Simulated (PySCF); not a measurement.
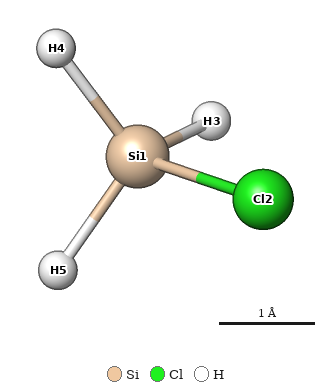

Fig. 1: The structure as given in the input (ball-and-stick view, seen at a tilt; atoms are numbered from 1 in the order of the input). Bond lengths as drawn: Cl–Si 2.07 Å and H–Si 1.49 Å.

## Spin–spin coupling calculation of SiH$_{3}$Cl

- system: SiH$_{3}$Cl (chlorosilane)
- method: B3LYP/aug-cc-pVTZ-J indirect spin-spin coupling, non-relativistic, gas phase (PySCF 2.14.0)

The geometry comes from this level: PBE0-D3(BJ)/def2-SVP. Figures and captions count atoms from 1; the log counts them from 0 in places.

**Log**
```
coarse grid: 5112 points
cycle   1  E = -751.5944184426  dE = -1.477e-01  |g| = 2.820e-01  |ddm| = 3.711e+00
cycle   2  E = -751.5902995250  dE =  4.119e-03  |g| = 2.764e-01  |ddm| = 4.587e-01
cycle   3  E = -751.6078270919  dE = -1.753e-02  |g| = 5.684e-02  |ddm| = 2.231e-01
cycle   4  E = -751.6083811661  dE = -5.541e-04  |g| = 8.598e-03  |ddm| = 4.610e-02
cycle   5  E = -751.6083907892  dE = -9.623e-06  |g| = 2.660e-03  |ddm| = 6.087e-03
final grid: 39792 points
cycle   6  E = -751.6181045448  dE = -9.937e-06  |g| = 4.147e-03  |ddm| = 1.242e-01
cycle   7  E = -751.6181046594  dE = -1.146e-07  |g| = 3.450e-03  |ddm| = 5.841e-03
cycle   8  E = -751.6181066177  dE = -1.958e-06  |g| = 2.793e-04  |ddm| = 2.265e-03
cycle   9  E = -751.6181066356  dE = -1.789e-08  |g| = 5.137e-05  |ddm| = 2.258e-04
cycle  10  E = -751.6181066361  dE = -5.175e-10  |g| = 2.251e-05  |ddm| = 4.940e-05
```

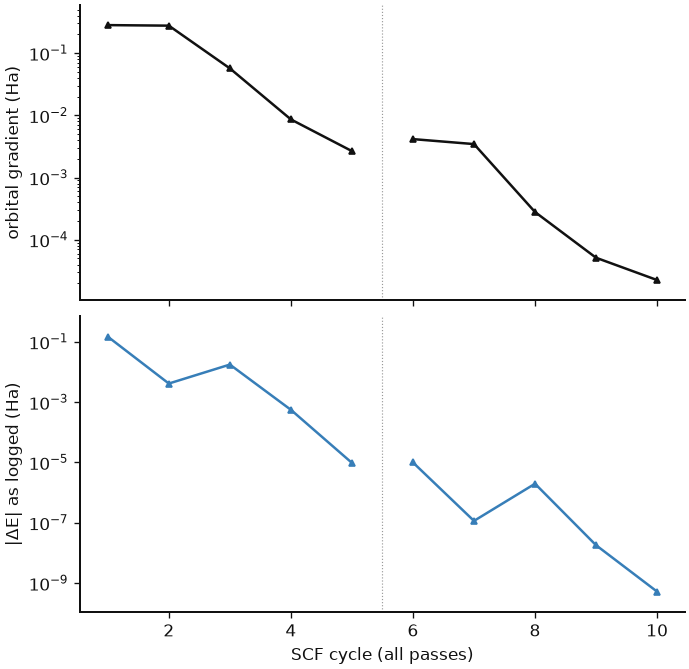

Fig. 2: Convergence of the self-consistent field: orbital gradient and size of the energy change against the SCF cycle. The dotted line marks the change from a coarse to the final integration grid. The first 5 cycles use a coarse grid, the final grid takes over at cycle 6, and the field converges after 10 cycles in all.

```
converged SCF energy = -751.6181066361

Indirect spin-spin couplings (Hz)
  i      j    bonds     total        FC       PSO       DSO        SD
  0 Si   2 H    1   -249.791  -250.243     0.927    -0.177    -0.298
  0 Si   3 H    1   -249.871  -250.323     0.927    -0.177    -0.298
  0 Si   4 H    1   -249.824  -250.276     0.928    -0.177    -0.298
  2 H    3 H    2     15.757    15.914     1.829    -2.068     0.082
  2 H    4 H    2     15.741    15.898     1.830    -2.068     0.082
  3 H    4 H    2     15.776    15.933     1.832    -2.070     0.082
```

This output came from the following input.

**Input file**
```
{"job": {"kind": "j", "xc": "B3LYP", "basis": "aug-cc-pVTZ-J"}, "charge": 0, "multiplicity": 1}
Si     1.164099     0.919178    -0.417246
Cl     3.226844     0.843610    -0.295266
H      0.705614    -0.067343    -1.433819
H      0.755604     2.293649    -0.818468
H      0.591278     0.583531     0.915376
```

The first line tells a small driver script what to run in PySCF; the rest is the geometry in Å.

Launched with:
```bash
OMP_NUM_THREADS=1 python <driver script> task.json out
```

**Summary**

| quantity | value |
| --- | --- |
| outcome | converged |
| total energy | −751.618107 hartree |
| HOMO | −8.82 eV |
| LUMO | −0.72 eV |
| dipole moment | 1.30 D |
| hardware | 1 CPU thread, shared host |
| wall time | 16 s |
| peak memory | 0.7 GiB |

Hardware used: one thread of Arm Neoverse N1. The machine was shared with other jobs.
